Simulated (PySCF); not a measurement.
# Atomic calculation, with input and output: Ce⁺

- system: Ce⁺, configuration 1s2 2s2 2p6 3s2 3p6 3d10 4s2 4p6 4d10 4f1 5s2 5p6 5d1 6s1, multiplicity 4.
- method: unrestricted BHandHLYP, ANO-RCC-VTZP, spin-free X2C-1e, Gaussian nucleus (PySCF)

### Results in brief

| quantity | value |
| --- | --- |
| outcome | converged |
| total energy | −8859.0858 hartree |
| ⟨S²⟩ | 3.753 |
| ⟨L²⟩ | 18.04 |
| SCF iterations | 7 |
| hardware | 1 CPU thread, shared host |
| CPU time | 7.3 s (integrals apart) |

### Notes

This is not the ground configuration of the species. ⟨L²⟩ departs from that of the intended term, so the determinant mixes terms.

### The input
```python
from pyscf import gto, scf, dft, mp, cc
import basis_set_exchange as bse
mol = gto.M(atom="Ce 0 0 0", charge=1, spin=3, symmetry="D2h",
            basis=gto.basis.parse(bse.get_basis("ANO-RCC-VTZP", elements=["Ce"], fmt="nwchem")),
            nucmod="G")
mf = dft.UKS(mol, xc="BHANDHLYP").sfx2c1e()
mf.irrep_nelec = {'Ag': (11, 9), 'B1g': (2, 2), 'B2g': (2, 2), 'B3g': (2, 2), 'B1u': (4, 4), 'B2u': (5, 4), 'B3u': (4, 4)}
mf.kernel()
```

The script is an equivalent of what the driver set up; the driver started from orbitals of its own, so the log can be shorter than this script's would be, and it computed the properties (radii, ⟨L²⟩, response) afterwards. It held the occupations shell by shell, which the script's counts by irreducible representation don't always enforce.

### Log (extracts)
```
damping factor = 0
level_shift factor = 0
DIIS = <class 'pyscf.scf.diis.CDIIS'>
diis_start_cycle = 1
diis_space = 10
diis_damp = 0
SCF conv_tol = 1e-09
SCF conv_tol_grad = None
number electrons alpha = 30  beta = 27
XC functionals = BHANDHLYP
    A. D. Becke.,  J. Chem. Phys. 98, 1372 (1993)
    Defined through Gaussian implementation.
cycle= 1 E= -8859.08549394734  delta_E= -0.00678  |g|= 0.022  |ddm|= 0.0898
cycle= 2 E= -8859.08572608472  delta_E= -0.000232  |g|= 0.00996  |ddm|= 0.0212
cycle= 3 E= -8859.08575484339  delta_E= -2.88e-05  |g|= 0.00287  |ddm|= 0.00607
cycle= 4 E= -8859.08575941212  delta_E= -4.57e-06  |g|= 0.0006  |ddm|= 0.00271
cycle= 5 E= -8859.08575975764  delta_E= -3.46e-07  |g|= 8.57e-05  |ddm|= 0.000923
cycle= 6 E= -8859.08575976545  delta_E= -7.81e-09  |g|= 8.18e-06  |ddm|= 0.00015
cycle= 7 E= -8859.08575976556  delta_E= -1.07e-10  |g|= 1.96e-06  |ddm|= 2.2e-05
converged SCF energy = -8859.08575976556  <S^2> = 3.7528844  2S+1 = 4.001442
```

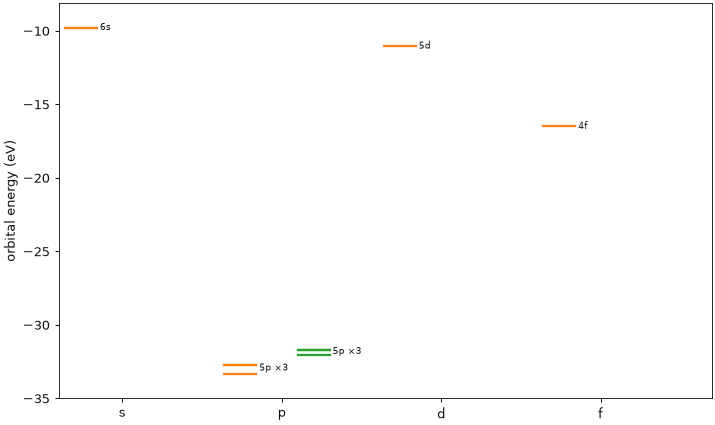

**Figure 1.** Orbital energies of the mean field, from the top down to −33.4 eV, by angular momentum, α spin at the left of each column and β at the right; ×n counts the orbitals under one label. The highest filled orbital is 6s α at −9.77 eV, the lowest empty one s β at −6.73 eV.
